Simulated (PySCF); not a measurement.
```xyz
8

C     1.1821   -0.1328   -0.3482
S    -0.4657   -0.3131    0.1902
O    -1.3115   -0.6635   -0.9087
O    -0.4299   -1.1318    1.3599
O    -0.8639    1.1845    0.6376
H     1.4228   -0.4171   -1.3515
H     1.9368   -0.0738    0.4078
H    -1.4617    1.5570   -0.0116
```

Geometry: GFN2-xTB.

Level of theory: UKS B3LYP, pcH-1 on C H O S, non-relativistic, mean-field spin-orbit, GIAO in PySCF 2.14.0, density-fitted response routines.

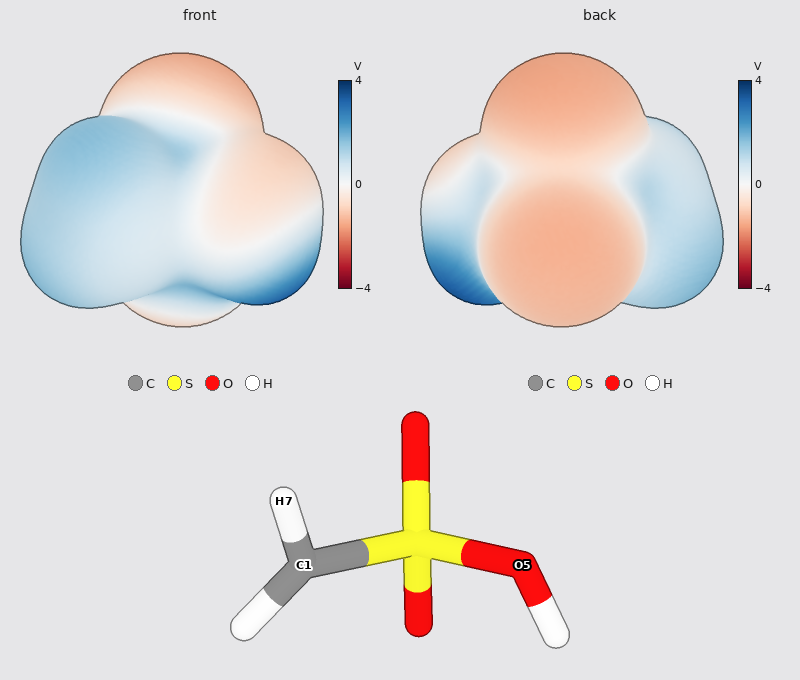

CH₃O₃S (SMILES [CH2]S(=O)(=O)O) (doublet). The electrostatic potential painted on the density surface at 0.002 e/bohr³, seen from the front and from behind; red is negative and blue positive. The bare structure is drawn below in the same view.

> Which sites attract a positive test charge, and which a negative one?

A positive charge is drawn to the negative regions and a negative charge to the positive ones. The most negative region (about −1.5 V) lies over O4, the most positive (about +3.3 V) over H8. O4 is a likely acceptor of a hydrogen bond.

Time and hardware: the PySCF run behind this (8 atoms in its input) took 18 s on one thread of Arm Neoverse V2, with a peak memory of 0.58 GiB. The host was shared, so the time is rough.
